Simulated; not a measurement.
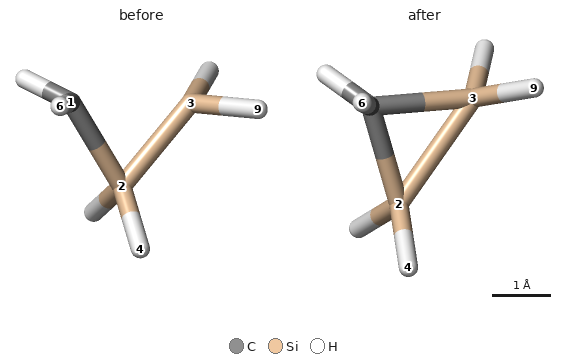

The structure of CH6Si2 before (left) and after (right) a relaxation, at one scale.

Style: stick. Shown at a tilt.

The calculation used RKS PBE-D4/def2-SVP. (force threshold 0.03 eV/Å; at most 250 steps)

Question: Summarise the run.

Answer: The energy falls by 2.643 eV in 5 geometry steps. Largest force component: 7 eV/Å at the start, 0.012 eV/Å at the end. The largest moves after the best rigid fit, 0.44 Å, are those of H atoms. By element the largest moves are H 0.44 Å, Si 0.33 Å, C 0.33 Å. Some distances before and after: Si–Si 1.897 → 2.275 Å, C–Si 2.247 → 1.921 Å, H–Si 1.420 → 1.499 Å, C–H 1.060 → 1.106 Å. Bond angles that change, for instance: C–Si–Si 72.6° → 53.7°, Si–Si–H 116.2° → 121.5°, Si–Si–H 117.1° → 121.5°. Cost: 8 s on 2 threads of Arm Neoverse V1, with other jobs on the host.
